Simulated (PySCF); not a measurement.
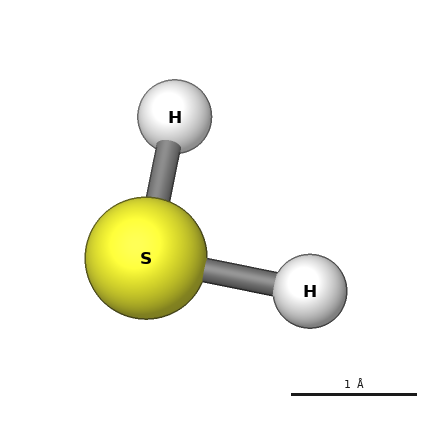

Ball-and-stick drawing of a structure.

The geometry was computed by an optimisation with PBE0-D4/def2-TZVP. No frequency run is at hand to confirm it as a minimum.

**Give the formula.**

H₂S, 3 atoms: 2 hydrogen and 1 sulfur.

**Count the bonded pairs by element.**

2 S–H. Sticks follow a distance rule.

**What is the point group of this geometry?**

C2v.

Timing: the PBE0-D4/def2-TZVP relaxation behind this (3 atoms in its input) took 2.2 s of wall time on 4 threads of Arm Neoverse V1. The host was shared, so the time is rough.
